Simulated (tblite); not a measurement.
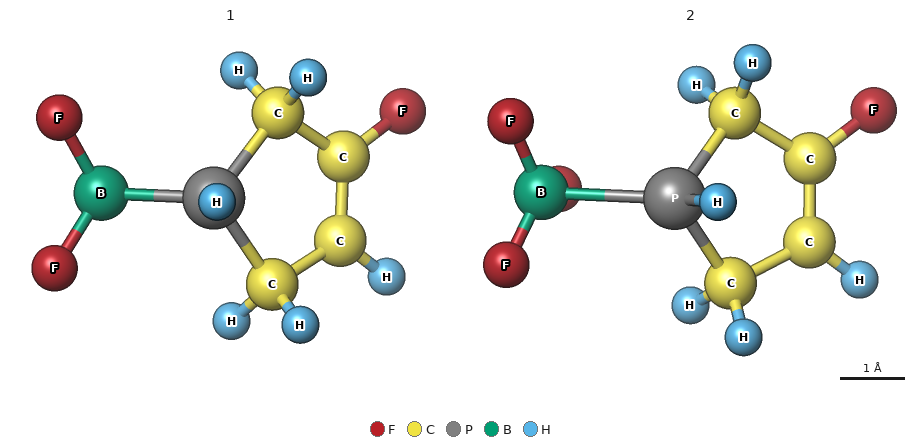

Two geometries of C₄H₆BF₄P, drawn at one scale. One is the start of a relaxation, the other its converged end. A ball-and-stick model, seen at a tilt.

Computed with tblite, GFN2-xTB geometry optimisation, gas phase. 

**Which of the two is the end point?**

Structure 2 is the relaxed one. An H atom moves most after the best rigid fit: 0.66 Å. Largest moves by element: H 0.66 Å, F 0.39 Å, B 0.33 Å, C 0.20 Å, P 0.04 Å. Among the contacts that change: B–P 1.898 → 2.191 Å, B–F 1.463 → 1.336 Å, B–F 1.453 → 1.352 Å, C–P 1.807 → 1.844 Å. Among the angles between lasting bonds that change: B–P–H 112.7° → 135.4°, P–B–F 110.1° → 94.4°, C–P–H 112.0° → 100.0°. Groups turn about C–P by about 25°, C–P by about 25°. The energy falls by 0.760 eV in 67 geometry steps.

Cost: the GFN2-xTB geometry optimisation behind this (16 atoms in its input) took 0.43 s of wall time on one thread of AMD EPYC 9R14, with a peak memory of 0.18 GiB. The host was shared with other jobs, which can slow a run.
